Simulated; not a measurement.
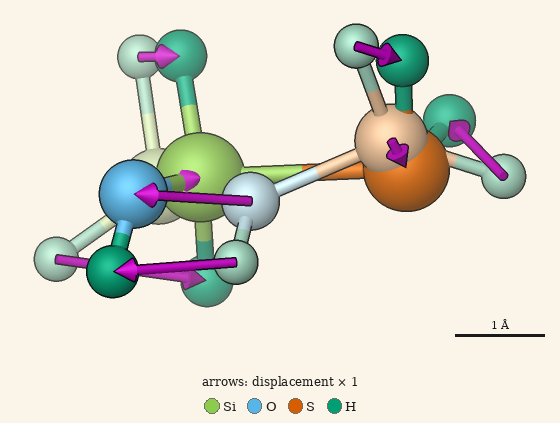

This is a relaxation of SiH5SO (charge +1). The starting structure is drawn faded, the final one solid; purple arrows show the displacements, at their true length. The two geometries are superimposed by the best rigid fit.

Style: ball-and-stick. Shown at a tilt.

Method: RKS PBE-D4/def2-SVP.

Input file:
```yaml
crystal:
  periodic: [false, false, false]
  atoms:
    - {symbol: Si, position_ang: [-0.727912, 0.625924, -0.655012]}
    - {symbol: O, position_ang: [0.644380, 0.038929, 0.375921]}
    - {symbol: S, position_ang: [0.449899, -1.247356, 1.510951]}
    - {symbol: H, position_ang: [-1.008573, -0.561657, -1.473665]}
    - {symbol: H, position_ang: [-0.050056, 1.746890, -1.327753]}
    - {symbol: H, position_ang: [0.084609, -1.359611, 2.816157]}
    - {symbol: H, position_ang: [1.434487, 0.579721, 0.535465]}
    - {symbol: H, position_ang: [1.018070, -2.169263, 0.706660]}
basis:
  gaussian: {orbitals: def2-SVP}
total_charge: 1
hamiltonian: {xc: pbe, dispersion: d4}
relax: {f_tol: 0.03, max_steps: 250}
```

Command:
```bash
dft run in.yaml --threads 2 --pin off --events-out ev --progress --plain --max-ram 4352MiB
```

Q: What did the optimiser do to the structure, and how much energy did it gain?

A: The energy falls by 156.1 kcal/mol in 21 geometry steps. Largest force component: 5.1 eV/Å at the start, 0.019 eV/Å at the end. H5 moves most after the best rigid fit: 1.81 Å. By element the largest moves are H 1.81 Å, O 1.50 Å, Si 0.90 Å, S 0.41 Å. Near-neighbour distances that change, for instance: O2–S3 1.726 → 3.192 Å, Si1–S3 3.096 → 2.396 Å, Si1–O2 1.814 → 1.633 Å, S3–H8 1.349 → 1.371 Å. New bonds form: Si1–S3 (3.10 → 2.40 Å). Bonds break: O2–S3 (1.73 → 3.19 Å). Among the angles between lasting bonds that change: H6–S3–H8 129.0° → 93.7°, O2–Si1–H5 99.1° → 118.9°, O2–Si1–H4 101.5° → 111.1°.

The run behind this (8 atoms in its input) took 32 s of wall time on 2 threads of Arm Neoverse V1. The host was shared, so the time is rough. The program was a development build.
